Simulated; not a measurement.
## Electronic structure of C₇H₂₁N₄Nb (Nb(NMe)(NMe2)3) (charge −1, doublet) in real space

Input file:

```
crystal:
  periodic: [false, false, false]
  atoms:
    - {symbol: Nb, position_ang: [0.153898, -0.007642, 0.412000]}
    - {symbol: N, position_ang: [-0.007430, -0.189210, 2.220018]}
    - {symbol: C, position_ang: [-0.498553, -0.152303, 3.548710]}
    - {symbol: H, position_ang: [-1.110918, 0.762402, 3.782597]}
    - {symbol: H, position_ang: [-1.149894, -1.029682, 3.807616]}
    - {symbol: H, position_ang: [0.324770, -0.160885, 4.312063]}
    - {symbol: N, position_ang: [2.153213, 0.282930, 0.014512]}
    - {symbol: C, position_ang: [3.255222, 0.194468, 0.934758]}
    - {symbol: C, position_ang: [2.586609, 0.337467, -1.358087]}
    - {symbol: H, position_ang: [3.887898, -0.723565, 0.769047]}
    - {symbol: H, position_ang: [2.880534, 0.158916, 1.976044]}
    - {symbol: H, position_ang: [3.957765, 1.069147, 0.845945]}
    - {symbol: H, position_ang: [1.717157, 0.423508, -2.046001]}
    - {symbol: H, position_ang: [3.250785, 1.221714, -1.564127]}
    - {symbol: H, position_ang: [3.171020, -0.572198, -1.674483]}
    - {symbol: N, position_ang: [-0.895827, 1.431556, -0.698707]}
    - {symbol: C, position_ang: [-1.155513, 2.759254, -0.205144]}
    - {symbol: C, position_ang: [-1.329594, 1.293649, -2.067260]}
    - {symbol: H, position_ang: [-0.640412, 3.562006, -0.807141]}
    - {symbol: H, position_ang: [-0.805141, 2.858738, 0.844538]}
    - {symbol: H, position_ang: [-2.250232, 3.028550, -0.222686]}
    - {symbol: H, position_ang: [-1.136104, 0.262993, -2.430273]}
    - {symbol: H, position_ang: [-2.429545, 1.498384, -2.210076]}
    - {symbol: H, position_ang: [-0.803501, 2.007940, -2.761371]}
    - {symbol: N, position_ang: [-0.946281, -1.533948, -0.522074]}
    - {symbol: C, position_ang: [-0.453368, -2.887148, -0.557244]}
    - {symbol: C, position_ang: [-2.384140, -1.513063, -0.634281]}
    - {symbol: H, position_ang: [-0.884064, -3.542543, 0.254264]}
    - {symbol: H, position_ang: [0.650771, -2.900643, -0.435872]}
    - {symbol: H, position_ang: [-0.692037, -3.409441, -1.527379]}
    - {symbol: H, position_ang: [-2.765981, -0.473605, -0.574070]}
    - {symbol: H, position_ang: [-2.755374, -1.953076, -1.603016]}
    - {symbol: H, position_ang: [-2.895732, -2.104691, 0.177200]}
basis:
  gaussian: {orbitals: def2-TZVP, fitting: {mean_field: def2-universal-jkfit}, initial_orbitals: start.molden}
total_charge: -1
magnetization: {spin_polarized: true, initial_magnetization: 1}
hamiltonian: {xc: pbe0, dispersion: d4}
scf: {omitted_lower_state_checks: [starts]}
output: {orbitals: {seedname: orbitals}}
```

Launched as:

```sh
dft run in.yaml --threads 2 --pin off --events-out ev --progress --plain --max-ram 22528MiB --backend cuda --devices 0, --max-vram 18GiB
```

Geometry: PBE-D4/def2-SVP; core potentials replace the inner electrons of Nb; the highest occupied orbital lies above zero, a sign that basis and functional describe the outermost electron poorly.

All numbers below come from UKS PBE0-D4/def2-TZVP.

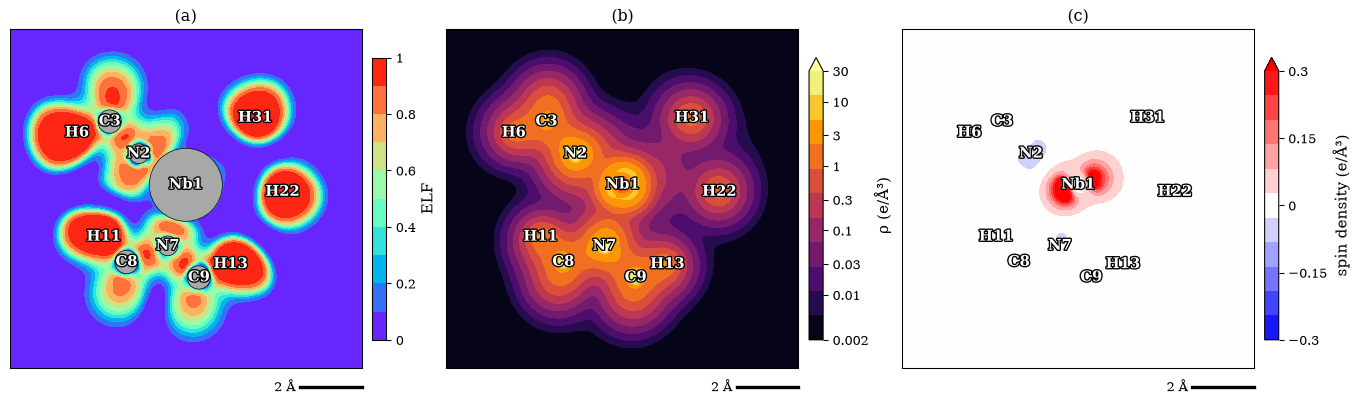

Figure 1. (a) electron localisation function; (b) electron density; (c) spin density (α minus β) on the plane of atoms N2, Nb1 and N7. Grey discs cover the atomic cores in the ELF map.

**Describe what can be read from this map.**

- The section cuts through Nb, N, C and H sites.
- C–N (1.42 Å): ρ is about 2.1 e/Å³ halfway; the ELF peaks at about 0.90 between the atoms; localised, covalent bonding.
- Nb–N (1.82 Å): ρ at the midpoint is about 1.3 e/Å³; the ELF peaks at about 0.75 in the valence shell of N, 0.6 Å from its nucleus, and is about 0.30 at the midpoint.
- C–H (1.11 Å): the density is about 2 e/Å³ at the midpoint; the ELF climbs to about 1 towards the hydrogen, as it does in any bond to H (a covalent bond by its length).
- Nb–N (2.06 Å): the density is about 0.8 e/Å³ at the midpoint; the ELF peaks at about 0.90 in the valence shell of N, 0.6 Å from its nucleus, and is about 0.30 at the midpoint.
- The unpaired spin (1 electron) lies mostly on Nb1 (about 0.8), in electrons by Hirshfeld's partition.

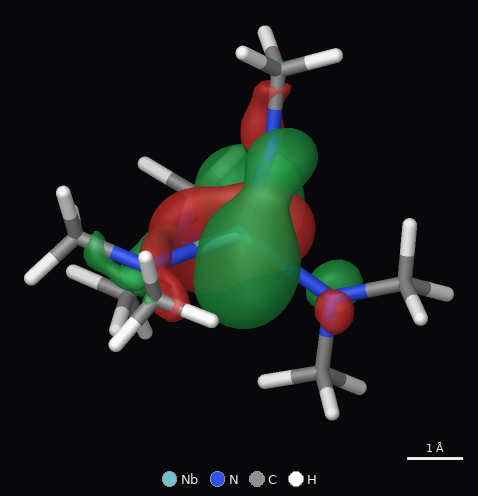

Figure 2. The HOMO (α) at ±0.1 Å⁻³ᐟ² (green and red are the two phases), seen at an oblique angle.

**Where does this orbital lie, and at what energy?**

Its weight (Hirshfeld) is mainly on Nb1 (about 65 %) and N2 (about 5 %). Its energy is 0.48 eV.

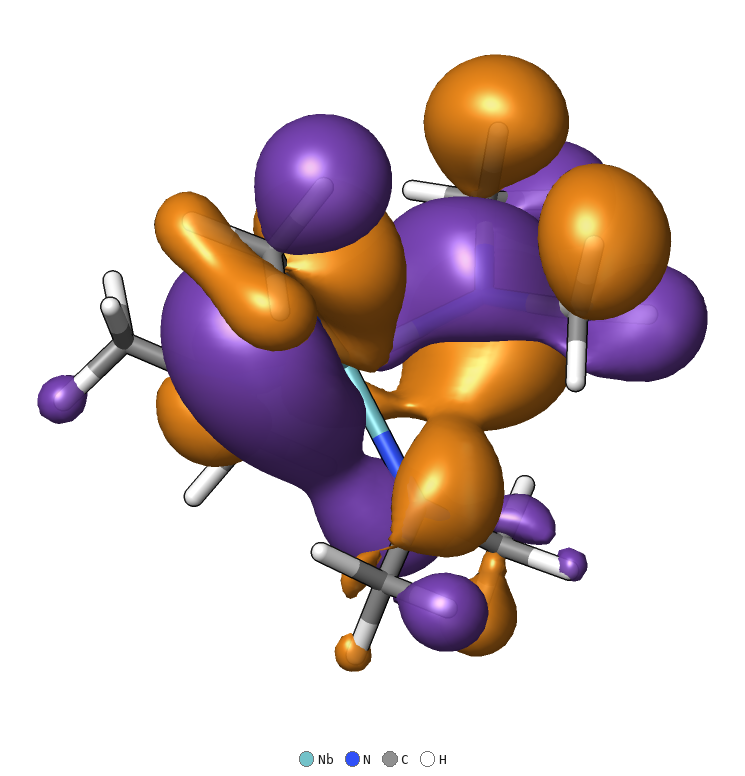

Figure 3. The HOMO−1 (α) at ±0.05 Å⁻³ᐟ² (orange and purple are the two phases), seen at a tilt.

**Where does this orbital lie, and at what energy?**

Its weight (Hirshfeld) is mainly on N25 (about 30 %), N2 (about 20 %) and Nb1 (about 10 %). Its energy is −1.43 eV.

Cost: the PBE0-D4/def2-TZVP single point behind this (33 atoms in its input) took 6 s on one NVIDIA H100 GPU, with 2 threads of AMD EPYC 7R13. The host and GPU were shared with other jobs. The program was a development build.
